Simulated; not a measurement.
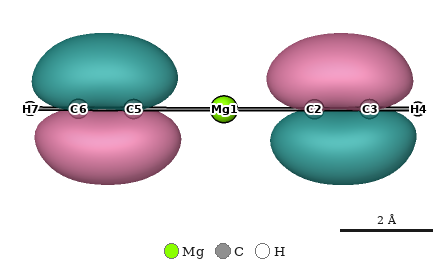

The picture shows: C$_{4}$H$_{2}$Mg. The HOMO at ±0.08 Å⁻³ᐟ² (teal and pink are the two phases), seen from one side.

Geometry: PBE-D4/def2-SVP; not at a stationary point (largest force 1.9 eV/Å).

Theory: RKS PBE0-D4/def2-TZVP.

```xyz
7

Mg    0.0030    0.0061    0.0000
C     0.0023   -0.0062    2.0262
C    -0.0018   -0.0163    3.2625
H    -0.0056   -0.0242    4.3461
C     0.0003    0.0124   -2.0261
C     0.0016    0.0136   -3.2625
H     0.0003    0.0146   -4.3461
```

Describe this orbital and give its energy.

Answer. It lies mainly on C3 (about 25 %), C6 (about 25 %), C2 (about 25 %) and C5 (about 25 %); it vanishes on the molecular axis (π type); it is gerade (even under inversion). It is one of a degenerate set, so its orientation is arbitrary. Its energy is −7.69 eV.

The PBE0-D4/def2-TZVP single point behind this (7 atoms in its input) needed 1.8 s of wall time on 4 threads of AMD EPYC 7R43. The host was shared with other jobs. The program was a development build.
